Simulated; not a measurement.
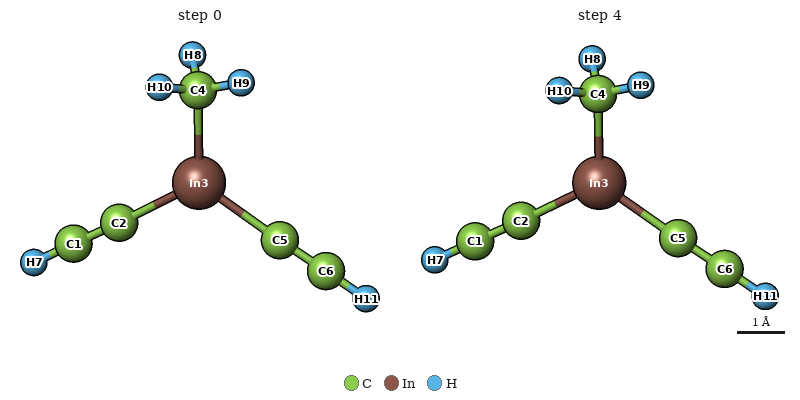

The structure of C₅H₅In before (left) and after (right) a relaxation, at one scale.

The picture is a ball-and-stick view, seen at a tilt.

The start comes from GFN2-xTB.

The calculation used RKS PBE0-D4/def2-TZVP.

Input
```yaml
crystal:
  periodic: [false, false, false]
  atoms:
    - {symbol: C, position_ang: [2.811820, -0.418760, -1.725230]}
    - {symbol: C, position_ang: [1.788100, -0.265680, -1.107490]}
    - {symbol: In, position_ang: [-0.003850, -0.006750, 0.057190]}
    - {symbol: C, position_ang: [-0.055340, -0.276940, 2.261720]}
    - {symbol: C, position_ang: [-1.738020, 0.537440, -1.096800]}
    - {symbol: C, position_ang: [-2.730290, 0.839550, -1.710820]}
    - {symbol: H, position_ang: [3.702250, -0.548090, -2.279560]}
    - {symbol: H, position_ang: [0.097950, -1.328520, 2.501510]}
    - {symbol: H, position_ang: [-1.022220, 0.049320, 2.642830]}
    - {symbol: H, position_ang: [0.741650, 0.310270, 2.716430]}
    - {symbol: H, position_ang: [-3.592040, 1.108170, -2.259780]}
basis:
  gaussian: {orbitals: def2-TZVP}
hamiltonian: {xc: pbe0, dispersion: d4}
relax: {f_tol: 0.005, max_steps: 150}
```

Command:
```bash
dft run in.yaml --threads 4 --pin off --events-out ev --progress --plain --max-ram 10444MiB
```

> What changed between the two?

The energy falls by 10.5 kJ/mol in 4 geometry steps. The largest force component goes from 1 to 0.0011 eV/Å. H8 moves most after the best rigid fit: 0.091 Å. Largest moves by element: H 0.091 Å, C 0.089 Å, In 0.007 Å. Near-neighbour distances that change, for instance: In3–C4 2.222 → 2.132 Å, C2–In3 2.153 → 2.092 Å, C1–H7 1.057 → 1.066 Å, C1–C2 1.205 → 1.210 Å. The run took 24 s on 4 threads of AMD EPYC 7B13, with other jobs on the host.
